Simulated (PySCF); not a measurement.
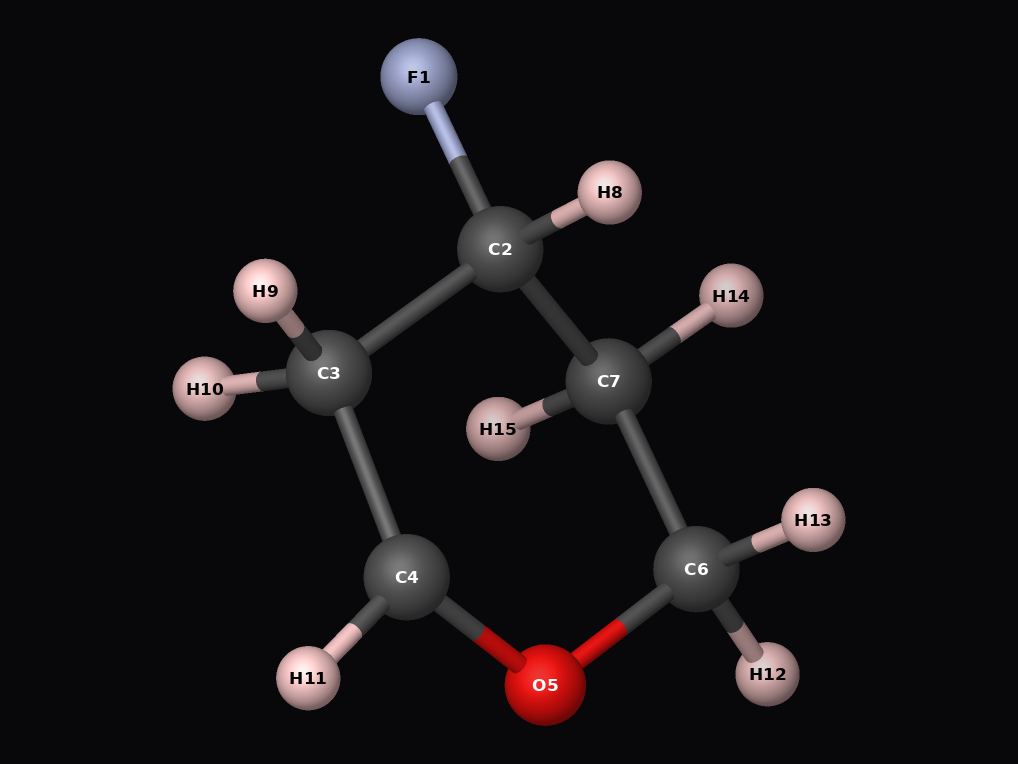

The species is neutral and a spin doublet. The geometry was computed by an optimisation with GFN2-xTB. No frequency run is at hand to confirm it as a minimum. Method: UKS B3LYP, pcH-1 on C F H O, non-relativistic (PySCF 2.14.0). Fermi-contact and spin-dipolar terms alone, no spin-orbit part.

### Which nucleus has the largest dipolar (anisotropic) hyperfine coupling?

13C at C4: principal values −75.4, −73.6, 149.0 MHz.

List the isotropic and dipolar parts for the nuclei with the largest dipolar parts, one of each equivalent set.

```tsv
atom	isotope	a_iso (MHz)	dipolar part (MHz)
C4	13C	149.8	−75.4, −73.6, 149.0
O5	17O	−19.0	−63.4, 30.3, 33.1
H11	1H	−45.1	−33.9, −2.6, 36.5
H9	1H	28.6	−5.9, −4.5, 10.4
H13	1H	12.9	−4.4, −2.9, 7.4
H10	1H	126.4	−5.0, −2.3, 7.3
F1	19F	−3.3	−4.1, −3.0, 7.1
H12	1H	−2.2	−3.3, −2.7, 6.0
```

The PySCF run behind this (15 atoms in its input) took 60 s on one thread of Arm Neoverse V1, with a peak memory of 1 GiB. The host was shared with other jobs, which can slow a run.
